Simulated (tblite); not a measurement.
**One shape, several levels: doublet C4H3F+**

Aim: a comparison of 3 runs (GFN2-xTB, GFN1-xTB, IPEA1-xTB) of doublet C4H3F+. 

The calculation is run with tblite 0.8.0.

## 1. The system as given

C4H3F+ has 8 atoms, charge +1, and is taken as a doublet. SMILES of the parent species: `FC=C1C=C1`. Geometry: relaxed at GFN2-xTB. That shape belongs to the parent species and isn't relaxed for this state.

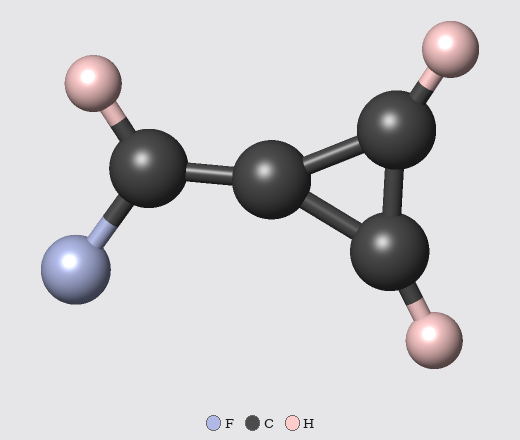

The structure, seen from a chosen angle (fluorine light blue, carbon dark grey, hydrogen pink).

## 2. Energy and gradient at GFN2-xTB (run 1)

input.xyz

```xyz
8

F     -1.149720     1.069900     1.833800
C     -0.142360     1.087190     0.911680
C      0.014090     0.106820     0.063210
C      0.691620    -0.551450    -1.037450
C     -0.348830    -1.175830    -0.519340
H      0.461380     1.975730     0.988570
H      1.485380    -0.506950    -1.741700
H     -1.011570    -2.005410    -0.498770
```

job.py

```python
"""GFN2-xTB energy and gradient with ASE"""
import json
import numpy as np
from ase.io import read
from tblite.ase import TBLite
from ase.units import kJ, mol as mol_
from ase.units import Debye

atoms = read("input.xyz")
start = atoms.get_positions()

atoms.calc = TBLite(
    method="GFN2-xTB",
    charge=1,
    multiplicity=2,
    accuracy=0.1,
    verbosity=0,
)
print(f"Energy: {atoms.get_potential_energy() / (kJ / mol_):.6f} kJ/mol")
print(f"Dipole: {np.linalg.norm(atoms.get_dipole_moment()) / Debye:.4f} D")
print("Charges:", np.round(atoms.get_charges(), 4))
print("Forces (eV/angstrom):")
for a, F in zip(atoms, atoms.get_forces()):
    print(f"{a.symbol:<2} {F[0]:11.6f} {F[1]:11.6f} {F[2]:11.6f}")
json.dump(dict(energy=atoms.get_potential_energy(), forces=atoms.get_forces().tolist(), dipole=atoms.get_dipole_moment().tolist(), charges=atoms.get_charges().tolist(),
               symbols=atoms.get_chemical_symbols(), start=start.tolist(), final=atoms.positions.tolist()), open("results.json", "w"))
```

Run with:

```bash
$ python job.py
```

The program printed:

```text
Energy: -37206.875530 kJ/mol
Dipole: 1.8582 D
Charges: [-0.0289  0.1841  0.1056  0.0786  0.0839  0.1811  0.1973  0.1983]
Forces (eV/angstrom):
F     1.561872   -0.079067   -1.505287
C    -1.978712    2.135642    3.365952
C     0.538558   -3.950623   -3.331718
C     0.812933    1.475458    0.304634
C    -1.126844    0.269616    1.238527
H     0.174140    0.308994    0.060472
H     0.246581    0.067807   -0.181205
H    -0.228527   -0.227827    0.048624
```

Wall time 1.5 s (1 thread of Intel Xeon at 2.70GHz, shared host).

## 3. Energy and gradient at GFN1-xTB (run 2)

molecule.xyz

```xyz
8
start geometry
F     -1.149720     1.069900     1.833800
C     -0.142360     1.087190     0.911680
C      0.014090     0.106820     0.063210
C      0.691620    -0.551450    -1.037450
C     -0.348830    -1.175830    -0.519340
H      0.461380     1.975730     0.988570
H      1.485380    -0.506950    -1.741700
H     -1.011570    -2.005410    -0.498770
```

script.py

```python
import json
import numpy as np
from tblite.interface import Calculator
from tblite.interface import symbols_to_numbers

symbols = list(map(str, np.loadtxt("molecule.xyz", skiprows=2, usecols=0, dtype=str, ndmin=1)))
numbers = np.array(symbols_to_numbers(symbols))
positions = np.loadtxt("molecule.xyz", skiprows=2, usecols=(1, 2, 3), ndmin=2) / 0.52917721

xtb = Calculator("GFN1-xTB", numbers, positions, charge=1, uhf=1)
xtb.set("verbosity", 0)
xtb.set("accuracy", 0.1)
wfn = xtb.singlepoint()

print(f"E(total): {wfn.get('energy') * 627.5095:.8f} kcal/mol")
eps = np.atleast_2d(wfn.get("orbital-energies")) * 27.211386
occ = np.atleast_2d(wfn.get("orbital-occupations"))
filled = occ.sum(axis=0) if eps.shape[0] == 1 else occ[0]
homo = np.nonzero(filled > 0.5)[0].max()
print(f"HOMO {eps[0, homo]:.4f} eV")
if homo + 1 < eps.shape[1]:
    print(f"LUMO {eps[0, homo + 1]:.4f} eV, gap {eps[0, homo + 1] - eps[0, homo]:.4f} eV")
mu = wfn.get("dipole") * 2.541746
print(f"dipole: {np.linalg.norm(mu):.4f} D, components " + " ".join(f"{c:.4f}" for c in mu))
q = wfn.get("charges")
g = wfn.get("gradient")
print("atom     charge      dE/dx        dE/dy        dE/dz   (Eh/bohr)")
for i, s in enumerate(symbols):
    print(f"{s:<2}{i + 1:<3} {q[i]:9.4f} {g[i, 0]:12.7f} {g[i, 1]:12.7f} {g[i, 2]:12.7f}")
print(f"gradient norm {np.linalg.norm(g):.6f} Eh/bohr")
out = {k: np.asarray(wfn.get(k)).tolist() for k in ("energy", "gradient", "charges", "dipole", "orbital-energies", "orbital-occupations")}
out.update(symbols=symbols, positions=(positions * 0.529177210903).tolist())
json.dump(out, open("results.json", "w"))
```

Run with:

```bash
$ python script.py
```

The program printed:

```text
E(total): -9123.71625775 kcal/mol
HOMO -18.2299 eV
LUMO -14.3921 eV, gap 3.8378 eV
dipole: 2.1376 D, components 1.2728 -0.5983 -1.6097
atom     charge      dE/dx        dE/dy        dE/dz   (Eh/bohr)
F 1     -0.1188   -0.0353446    0.0025889    0.0346382
C 2      0.3255    0.0410194   -0.0450060   -0.0703087
C 3      0.0752   -0.0099130    0.0835427    0.0690890
C 4      0.1287   -0.0109704   -0.0287836   -0.0104771
C 5      0.1360    0.0182016   -0.0115952   -0.0251912
H 6      0.1358   -0.0021870   -0.0058159   -0.0021485
H 7      0.1571   -0.0068142   -0.0013937    0.0053400
H 8      0.1605    0.0060082    0.0064627   -0.0009417
gradient norm 0.159110 Eh/bohr
```

Wall time 0.27 s (1 thread of Intel Xeon at 2.70GHz, shared host).

## 4. Energy and gradient at IPEA1-xTB (run 3)

geom.xyz

```xyz
8

F     -1.149720     1.069900     1.833800
C     -0.142360     1.087190     0.911680
C      0.014090     0.106820     0.063210
C      0.691620    -0.551450    -1.037450
C     -0.348830    -1.175830    -0.519340
H      0.461380     1.975730     0.988570
H      1.485380    -0.506950    -1.741700
H     -1.011570    -2.005410    -0.498770
```

script.py

```python
# IPEA1-xTB energy and gradient
import json
import numpy as np
from tblite.interface import Calculator
from tblite.interface import symbols_to_numbers

symbols = list(map(str, np.loadtxt("geom.xyz", skiprows=2, usecols=0, dtype=str, ndmin=1)))
numbers = np.array(symbols_to_numbers(symbols))
positions = np.loadtxt("geom.xyz", skiprows=2, usecols=(1, 2, 3), ndmin=2) / 0.52917721

xtb = Calculator("IPEA1-xTB", numbers, positions, charge=1, uhf=1)
xtb.set("verbosity", 0)
xtb.set("accuracy", 0.1)
xtb.add("spin-polarization", 1.0)
res = xtb.singlepoint()

print(f"Energy: {res.get('energy') * 27.211386:.8f} eV")
eps = np.atleast_2d(res.get("orbital-energies")) * 27.211386
occ = np.atleast_2d(res.get("orbital-occupations"))
filled = occ.sum(axis=0) if eps.shape[0] == 1 else occ[0]
homo = np.nonzero(filled > 0.5)[0].max()
print(f"HOMO {eps[0, homo]:.4f} eV")
if homo + 1 < eps.shape[1]:
    print(f"LUMO {eps[0, homo + 1]:.4f} eV, gap {eps[0, homo + 1] - eps[0, homo]:.4f} eV")
mu = res.get("dipole") * 2.541746
print(f"Dipole moment: {np.linalg.norm(mu):.4f} D, components " + " ".join(f"{c:.4f}" for c in mu))
q = res.get("charges")
g = res.get("gradient")
print("atom     charge      dE/dx        dE/dy        dE/dz   (Eh/bohr)")
for i, s in enumerate(symbols):
    print(f"{s:<2}{i + 1:<3} {q[i]:9.4f} {g[i, 0]:12.7f} {g[i, 1]:12.7f} {g[i, 2]:12.7f}")
print(f"gradient norm {np.linalg.norm(g):.6f} Eh/bohr")
out = {k: np.asarray(res.get(k)).tolist() for k in ("energy", "gradient", "charges", "dipole", "orbital-energies", "orbital-occupations")}
out.update(symbols=symbols, positions=(positions * 0.529177210903).tolist())
json.dump(out, open("results.json", "w"))
```

Run with:

```bash
$ python script.py
```

The program printed:

```text
Energy: -436.35242783 eV
HOMO -17.0932 eV
LUMO -12.2598 eV, gap 4.8335 eV
Dipole moment: 2.6363 D, components 1.5972 -0.6940 -1.9792
atom     charge      dE/dx        dE/dy        dE/dz   (Eh/bohr)
F 1     -0.0427   -0.0405373    0.0036712    0.0402289
C 2      0.1873    0.0454978   -0.0530938   -0.0802525
C 3      0.1048   -0.0116893    0.0970490    0.0804149
C 4      0.1035   -0.0212799   -0.0399749   -0.0089418
C 5      0.1058    0.0304307   -0.0080145   -0.0339709
H 6      0.1715   -0.0012971   -0.0029985   -0.0009570
H 7      0.1878   -0.0044510   -0.0004996    0.0037949
H 8      0.1820    0.0033262    0.0038610   -0.0003166
gradient norm 0.187012 Eh/bohr
```

Wall time 0.21 s (1 thread of Intel Xeon at 2.70GHz, shared host).

## 5. All runs side by side

```tsv
run	level	spin polarization	energy (Eh)	largest force (eV/Å)	wall time
1	GFN2-xTB	–	-14.171350	5.196	1.5 s
2	GFN1-xTB	–	-14.539567	5.598	0.27 s
3	IPEA1-xTB	1	-16.035656	6.509	0.21 s
```

## 6. Outcome

| quantity | value |
| --- | --- |
| run 3: total energy | -16.03566 Eh |
| run 3: HOMO energy (α spin) | -17.09 eV |
| run 3: LUMO energy (α spin) | -12.26 eV |
| run 3: largest force on an atom | 6.509 eV/Å |

All runs together took 2 s, the longest 1.5 s.
